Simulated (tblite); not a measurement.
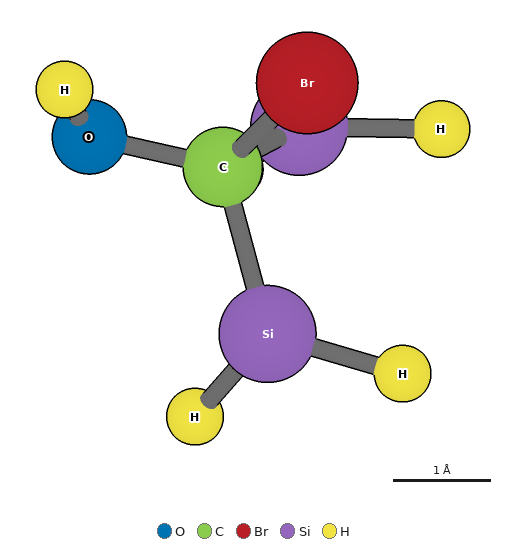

Figure 1. The input geometry (ball-and-stick view, seen at a tilt). Bond lengths as drawn: Br–C 1.94 Å, C–O 1.42 Å, C–Si 1.79 to 1.81 Å, H–O 0.93 Å and H–Si 1.46 to 1.51 Å.

CH5BrOSi2: geometry relaxation (part 1 of 3)

System: CH5BrOSi2.
Method: GFN2-xTB, R-SCC, ddCPCM solvent (tblite 0.8.0).

The geometry: force field.

### Input (job.py)
```python
# GFN2-xTB geometry optimisation with ASE
import json
import numpy as np
from ase import Atoms
from ase.units import Bohr
from tblite.ase import TBLite
from ase.units import kcal, mol as mol_
from ase.units import Debye
from ase.optimize import BFGS

system = Atoms(["O", "C", "Br", "Si", "Si", "H", "H", "H", "H", "H"], positions=Bohr * np.array([
    [-2.325308, 0.147021, 2.724607],
    [-0.205035, -0.382670, 1.181079],
    [2.029755, -2.474974, 3.183622],
    [-0.765150, -1.823775, -1.821507],
    [1.417484, 2.329276, -0.130958],
    [-2.355922, -0.634192, 4.308954],
    [-2.759945, -0.591295, -3.458388],
    [1.316383, -2.868604, -3.305320],
    [-0.117541, 4.275505, -1.409736],
    [3.922505, 1.927143, -1.266683],
]))
start = system.get_positions()

system.calc = TBLite(method="GFN2-xTB", solvation=("ddX", 2.38, "cpcm"), verbosity=0)
opt = BFGS(system, trajectory="opt.traj", logfile="-")
done = opt.run(fmax=0.02, steps=300)
print("converged:", done, "after", opt.nsteps, "steps")
print(f"Energy: {system.get_potential_energy() / (kcal / mol_):.6f} kcal/mol")
print(f"Dipole: {np.linalg.norm(system.get_dipole_moment()) / Debye:.4f} D")
print("Charges:", np.round(system.get_charges(), 4))
print("Final positions (angstrom):")
for a in system:
    print(f"{a.symbol:<2} {a.x:12.6f} {a.y:12.6f} {a.z:12.6f}")
print(f"largest displacement {np.linalg.norm(system.positions - start, axis=1).max():.4f} angstrom")
json.dump(dict(energy=system.get_potential_energy(), forces=system.get_forces().tolist(), dipole=system.get_dipole_moment().tolist(), charges=system.get_charges().tolist(),
               symbols=system.get_chemical_symbols(), start=start.tolist(), final=system.positions.tolist(), success=bool(done)), open("results.json", "w"))
```

Launch command:
```bash
python job.py
```

### Log
```
Step     Time          Energy          fmax
BFGS:    0 18:31:40     -439.507436        4.293075
BFGS:    1 18:31:40     -439.900319        1.255578
BFGS:    2 18:31:40     -439.965738        0.753014
BFGS:    3 18:31:40     -439.997677        0.535807
BFGS:    4 18:31:41     -440.036169        0.707002
BFGS:    5 18:31:41     -440.062569        0.743836
BFGS:    6 18:31:41     -440.085729        0.581622
BFGS:    7 18:31:41     -440.114831        0.482541
BFGS:    8 18:31:41     -440.135538        0.478531
BFGS:    9 18:31:41     -440.157276        0.437732
BFGS:   10 18:31:41     -440.163714        0.207998
BFGS:   11 18:31:41     -440.166032        0.141170
BFGS:   12 18:31:41     -440.167467        0.140431
BFGS:   13 18:31:41     -440.169483        0.125701
BFGS:   14 18:31:42     -440.170501        0.113965
BFGS:   15 18:31:42     -440.171248        0.123632
BFGS:   16 18:31:42     -440.172447        0.132693
BFGS:   17 18:31:42     -440.175798        0.277301
BFGS:   18 18:31:42     -440.176439        1.062495
BFGS:   19 18:31:42     -440.186192        0.432424
BFGS:   20 18:31:42     -440.195670        0.417221
BFGS:   21 18:31:42     -440.186632        2.164686
BFGS:   22 18:31:42     -440.225107        0.296428
BFGS:   23 18:31:42     -440.244659        0.393518
BFGS:   24 18:31:43     -440.170838        2.624529
BFGS:   25 18:31:43     -440.265970        0.409941
BFGS:   26 18:31:43     -440.278016        0.480244
BFGS:   27 18:31:43     -440.253682        2.211500
BFGS:   28 18:31:43     -440.308188        0.343754
BFGS:   29 18:31:43     -440.318386        0.336520
BFGS:   30 18:31:43     -440.331687        0.784442
BFGS:   31 18:31:43     -440.338114        0.287315
BFGS:   32 18:31:44     -440.342820        0.149756
BFGS:   33 18:31:44     -440.347691        0.178158
BFGS:   34 18:31:44     -440.351340        0.152181
BFGS:   35 18:31:44     -440.353604        0.173337
BFGS:   36 18:31:44     -440.355706        0.151400
BFGS:   37 18:31:44     -440.357174        0.103847
BFGS:   38 18:31:44     -440.358377        0.094554
BFGS:   39 18:31:44     -440.359687        0.086795
BFGS:   40 18:31:44     -440.361098        0.110719
BFGS:   41 18:31:44     -440.362284        0.103951
BFGS:   42 18:31:45     -440.363111        0.081475
BFGS:   43 18:31:45     -440.363599        0.081451
BFGS:   44 18:31:45     -440.364007        0.052807
BFGS:   45 18:31:45     -440.364433        0.057887
BFGS:   46 18:31:45     -440.364958        0.068608
BFGS:   47 18:31:45     -440.365807        0.105739
BFGS:   48 18:31:45     -440.367206        0.179568
BFGS:   49 18:31:45     -440.368819        0.179609
BFGS:   50 18:31:45     -440.370052        0.110472
BFGS:   51 18:31:45     -440.370908        0.089790
BFGS:   52 18:31:46     -440.372121        0.102160
BFGS:   53 18:31:46     -440.374173        0.130971
BFGS:   54 18:31:46     -440.376502        0.233130
BFGS:   55 18:31:46     -440.376899        0.229637
BFGS:   56 18:31:46     -440.381517        0.152825
BFGS:   57 18:31:46     -440.383562        0.172513
BFGS:   58 18:31:46     -440.389158        0.297333
BFGS:   59 18:31:46     -440.395305        0.287101
BFGS:   60 18:31:47     -440.404291        0.488426
BFGS:   61 18:31:47     -440.467713        1.014395
BFGS:   62 18:31:47     -440.193446        4.440997
BFGS:   63 18:31:47     -440.520254        1.115641
BFGS:   64 18:31:47     -440.562344        1.130367
BFGS:   65 18:31:47     -440.761022        1.301819
BFGS:   66 18:31:47     -440.837642        1.708132
BFGS:   67 18:31:47     -440.955322        0.924960
BFGS:   68 18:31:48     -441.032917        0.608915
BFGS:   69 18:31:48     -441.126171        0.667892
BFGS:   70 18:31:48     -441.217736        0.932343
BFGS:   71 18:31:48     -441.355217        0.991698
BFGS:   72 18:31:48     -441.437770        0.512252
BFGS:   73 18:31:48     -441.447374        0.477192
BFGS:   74 18:31:48     -441.464217        0.305807
BFGS:   75 18:31:48     -441.470208        0.179840
BFGS:   76 18:31:48     -441.473437        0.160464
BFGS:   77 18:31:48     -441.476909        0.127962
BFGS:   78 18:31:49     -441.478408        0.117287
BFGS:   79 18:31:49     -441.480985        0.110943
BFGS:   80 18:31:49     -441.482523        0.104361
BFGS:   81 18:31:49     -441.484147        0.097548
BFGS:   82 18:31:49     -441.485293        0.070737
BFGS:   83 18:31:49     -441.485961        0.045672
BFGS:   84 18:31:49     -441.486284        0.042151
BFGS:   85 18:31:49     -441.486550        0.051355
BFGS:   86 18:31:49     -441.486896        0.045625
BFGS:   87 18:31:49     -441.487437        0.051515
BFGS:   88 18:31:49     -441.488149        0.071189
BFGS:   89 18:31:49     -441.488834        0.075908
BFGS:   90 18:31:49     -441.489299        0.057916
BFGS:   91 18:31:50     -441.489564        0.041715
BFGS:   92 18:31:50     -441.489749        0.040148
BFGS:   93 18:31:50     -441.489963        0.053185
BFGS:   94 18:31:50     -441.490277        0.079397
BFGS:   95 18:31:50     -441.490782        0.093489
BFGS:   96 18:31:50     -441.491469        0.085123
BFGS:   97 18:31:50     -441.492093        0.059106
BFGS:   98 18:31:50     -441.492416        0.031779
BFGS:   99 18:31:50     -441.492516        0.023884
BFGS:  100 18:31:50     -441.492580        0.023603
BFGS:  101 18:31:50     -441.492714        0.027793
BFGS:  102 18:31:50     -441.492939        0.048085
BFGS:  103 18:31:50     -441.493239        0.055444
BFGS:  104 18:31:50     -441.493449        0.036472
BFGS:  105 18:31:50     -441.493521        0.014829
converged: True after 105 steps
Energy: -10181.082546 kcal/mol
Dipole: 6.0887 D
Charges: [-0.4347 -0.0397 -0.3822  0.3809  0.3924  0.3008 -0.0579 -0.0476 -0.0562
 -0.056 ]
Final positions (angstrom):
O     -1.026437     0.235121     1.460534
C      0.023293    -0.150723     0.660308
Br     1.355072    -1.306246     1.784321
Si    -0.318372    -0.696515    -1.184393
Si     0.764505     1.230371    -0.478956
H     -1.654975    -0.492107     1.585476
H     -1.762913    -0.810392    -1.400578
H      0.367933    -1.908203    -1.615850
H      0.116229     2.523558    -0.295894
H      2.218866     1.324036    -0.511967
largest displacement 0.8209 angstrom
```

### Trajectory as extended XYZ (Å, eV, eV/Å), 46 of the 106 frames kept, from step=0 to step=105
```
10
Properties=species:S:1:pos:R:3:forces:R:3 step=0 energy=-439.50744
O    -1.2305    0.0778    1.4418   -0.6975   1.2762  -1.7090
C    -0.1085   -0.2025    0.6250   -0.6729  -0.5181   3.4993
Br    1.0741   -1.3097    1.6847    1.0091  -0.6430   0.4313
Si   -0.4049   -0.9651   -0.9639   -1.4956  -1.1722  -3.8496
Si    0.7501    1.2326   -0.0693    1.2900   2.6854  -1.2637
H    -1.2467   -0.3356    2.2802    0.2411  -0.7607   1.0989
H    -1.4605   -0.3129   -1.8301    0.6822  -0.3637   0.7359
H     0.6966   -1.5180   -1.7491   -0.1099   0.1170   0.4238
H    -0.0622    2.2625   -0.7460    0.1729  -0.5001   0.3228
H     2.0757    1.0198   -0.6703   -0.4195  -0.1209   0.3105
10
Properties=species:S:1:pos:R:3:forces:R:3 step=2 energy=-439.96574
O    -1.2553    0.0995    1.4291   -0.1934   0.1827  -0.0720
C    -0.1151   -0.2111    0.6761   -0.0403   0.1304  -0.4003
Br    1.1029   -1.3290    1.6995    0.5494  -0.3813   0.3461
Si   -0.4413   -0.9877   -1.0376   -0.3493  -0.3422  -0.0609
Si    0.7760    1.2872   -0.0909    0.1503   0.3275   0.2640
H    -1.2428   -0.3428    2.2862   -0.0248  -0.0011  -0.0752
H    -1.4470   -0.3193   -1.8145   -0.1644   0.1761  -0.0344
H     0.6985   -1.5167   -1.7406    0.1933  -0.0153   0.0899
H    -0.0615    2.2535   -0.7403   -0.2305   0.0766  -0.0668
H     2.0688    1.0155   -0.6640    0.1098  -0.1534   0.0097
10
Properties=species:S:1:pos:R:3:forces:R:3 step=5 energy=-440.06257
O    -1.2697    0.1183    1.4176    0.6025  -0.1207  -0.4191
C    -0.1214   -0.1993    0.6443   -0.0006   0.0052  -0.0590
Br    1.1686   -1.3716    1.7378   -0.2779   0.3125  -0.2964
Si   -0.4937   -1.0494   -1.0578   -0.0393  -0.3237   0.4093
Si    0.8035    1.3469   -0.0537   -0.0148  -0.0085   0.4477
H    -1.2460   -0.3392    2.2658   -0.0367   0.0129  -0.1191
H    -1.4658   -0.2948   -1.8170    0.0001   0.1158  -0.0359
H     0.7197   -1.5140   -1.7245   -0.1077   0.1604   0.1105
H    -0.0895    2.2576   -0.7475    0.0041  -0.1114  -0.0183
H     2.0776    0.9943   -0.6619   -0.1296  -0.0425  -0.0198
10
Properties=species:S:1:pos:R:3:forces:R:3 step=7 energy=-440.11483
O    -1.2381    0.1176    1.3900   -0.1082   0.0843   0.0608
C    -0.1183   -0.1954    0.6213    0.4141  -0.2189   0.0547
Br    1.1756   -1.3663    1.7316   -0.2235   0.2826  -0.3210
Si   -0.5196   -1.0947   -1.0358   -0.1953  -0.0449  -0.0717
Si    0.8129    1.3693   -0.0068    0.0500   0.0987   0.0550
H    -1.2497   -0.3352    2.2446    0.0319   0.0144  -0.2498
H    -1.4708   -0.2786   -1.8188    0.3194  -0.1737   0.2092
H     0.7202   -1.5012   -1.7101   -0.1984   0.1541   0.1042
H    -0.0994    2.2502   -0.7510    0.1895  -0.2488   0.1086
H     2.0705    0.9832   -0.6620   -0.2796   0.0522   0.0499
10
Properties=species:S:1:pos:R:3:forces:R:3 step=9 energy=-440.15728
O    -1.2160    0.1212    1.3688   -0.3628   0.2088   0.1281
C    -0.0906   -0.2071    0.6117    0.1550  -0.0533   0.0317
Br    1.1562   -1.3372    1.6999    0.1257  -0.0362  -0.0356
Si   -0.5411   -1.1246   -1.0159   -0.1516   0.0473  -0.1742
Si    0.8185    1.3817    0.0296    0.0622   0.0787  -0.0825
H    -1.2502   -0.3340    2.2191    0.0322  -0.0515  -0.1376
H    -1.4539   -0.2794   -1.8083    0.2154  -0.1539   0.1710
H     0.7047   -1.4820   -1.6953   -0.0773   0.0381   0.0083
H    -0.0916    2.2290   -0.7463    0.1073  -0.1352   0.0784
H     2.0473    0.9812   -0.6602   -0.1061   0.0571   0.0123
10
Properties=species:S:1:pos:R:3:forces:R:3 step=12 energy=-440.16747
O    -1.2259    0.1334    1.3665    0.0511   0.0335  -0.0280
C    -0.0856   -0.2073    0.6122   -0.1107   0.0734   0.0100
Br    1.1635   -1.3362    1.6939    0.0550  -0.0114  -0.0147
Si   -0.5509   -1.1310   -1.0172    0.0643  -0.0129   0.1242
Si    0.8232    1.3870    0.0351   -0.0069  -0.0738   0.0358
H    -1.2499   -0.3380    2.2065   -0.0470  -0.0423  -0.0612
H    -1.4420   -0.2848   -1.7991   -0.0046   0.0219  -0.0058
H     0.6977   -1.4765   -1.6923   -0.0287   0.0000  -0.0234
H    -0.0861    2.2185   -0.7422    0.0030  -0.0167   0.0016
H     2.0393    0.9838   -0.6605    0.0246   0.0283  -0.0385
10
Properties=species:S:1:pos:R:3:forces:R:3 step=14 energy=-440.17050
O    -1.2282    0.1437    1.3642    0.0764   0.0125   0.0261
C    -0.0921   -0.2009    0.6127    0.0052  -0.0066   0.0233
Br    1.1731   -1.3371    1.6896   -0.0165   0.0341  -0.0155
Si   -0.5512   -1.1351   -1.0073    0.0172  -0.0199   0.0504
Si    0.8253    1.3835    0.0408    0.0144  -0.0023  -0.0053
H    -1.2543   -0.3441    2.1936   -0.1008  -0.0520  -0.0105
H    -1.4353   -0.2864   -1.7939   -0.0326   0.0268  -0.0115
H     0.6914   -1.4736   -1.6930    0.0103  -0.0197  -0.0189
H    -0.0827    2.2111   -0.7396   -0.0200   0.0177  -0.0070
H     2.0372    0.9879   -0.6642    0.0465   0.0095  -0.0311
10
Properties=species:S:1:pos:R:3:forces:R:3 step=16 energy=-440.17245
O    -1.2238    0.1515    1.3658    0.0091   0.0467   0.0951
C    -0.0947   -0.1976    0.6148    0.1043  -0.0395   0.0118
Br    1.1773   -1.3345    1.6854   -0.0086   0.0239   0.0196
Si   -0.5501   -1.1382   -0.9974   -0.0557   0.0004  -0.0963
Si    0.8277    1.3805    0.0432    0.0387   0.0612  -0.0664
H    -1.2658   -0.3526    2.1845   -0.1120  -0.0708  -0.0064
H    -1.4329   -0.2860   -1.7910    0.0076  -0.0216   0.0376
H     0.6879   -1.4735   -1.6950    0.0052  -0.0209   0.0074
H    -0.0817    2.2077   -0.7383   -0.0093   0.0150   0.0049
H     2.0394    0.9916   -0.6691    0.0206   0.0055  -0.0073
10
Properties=species:S:1:pos:R:3:forces:R:3 step=19 energy=-440.18619
O    -1.1976    0.1895    1.3920   -0.0170   0.0764   0.2737
C    -0.0967   -0.1862    0.6284    0.2363  -0.0313  -0.0727
Br    1.1964   -1.3212    1.6739    0.0512  -0.0268   0.1490
Si   -0.5485   -1.1506   -0.9674   -0.1915   0.0792  -0.3795
Si    0.8436    1.3747    0.0397    0.0244   0.1247  -0.1936
H    -1.3383   -0.4016    2.1423   -0.0978  -0.0875  -0.1573
H    -1.4268   -0.2848   -1.7750    0.0967  -0.1293   0.1497
H     0.6750   -1.4792   -1.7045   -0.0510  -0.0047   0.1223
H    -0.0813    2.1991   -0.7332    0.0408   0.0057   0.0313
H     2.0574    1.0092   -0.6933   -0.0919  -0.0064   0.0770
10
Properties=species:S:1:pos:R:3:forces:R:3 step=21 energy=-440.18663
O    -1.1187    0.2726    1.4644   -0.5062  -1.7258   1.2046
C    -0.0939   -0.1547    0.6461    0.2336   0.0661  -0.0791
Br    1.2537   -1.2995    1.6688    0.0720  -0.0665   0.1977
Si   -0.5643   -1.1723   -0.9241   -0.0938   0.0423  -0.1665
Si    0.8712    1.3675    0.0218   -0.0096   0.0673  -0.2140
H    -1.4992   -0.5118    2.0116    0.5657   1.5087  -1.2307
H    -1.4083   -0.2898   -1.7279   -0.1116   0.0308   0.0005
H     0.6378   -1.4885   -1.7032   -0.0226  -0.0275   0.2089
H    -0.0755    2.1812   -0.7206   -0.0406   0.1603  -0.0558
H     2.0803    1.0442   -0.7339   -0.0869  -0.0556   0.1344
10
Properties=species:S:1:pos:R:3:forces:R:3 step=23 energy=-440.24466
O    -1.1411    0.2344    1.4504    0.1155  -0.1143   0.2573
C    -0.0884   -0.1666    0.6387    0.0982  -0.0443  -0.0318
Br    1.2358   -1.3085    1.6791    0.0575  -0.0226   0.1135
Si   -0.5646   -1.1650   -0.9499   -0.0214   0.0588   0.0001
Si    0.8621    1.3761    0.0213   -0.0829  -0.0267  -0.1073
H    -1.4464   -0.4694    2.0487    0.0034   0.0587  -0.3891
H    -1.4191   -0.2872   -1.7435   -0.0862   0.0369  -0.0138
H     0.6523   -1.4875   -1.6982   -0.0208  -0.0194   0.1335
H    -0.0803    2.1929   -0.7265   -0.0123   0.1070  -0.0373
H     2.0730    1.0296   -0.7170   -0.0510  -0.0343   0.0749
```

Timing: the tblite run behind this (10 atoms in its input) took 11 s of wall time on one thread of Intel Xeon 6975P-C (Granite Rapids). The host was shared with other jobs.
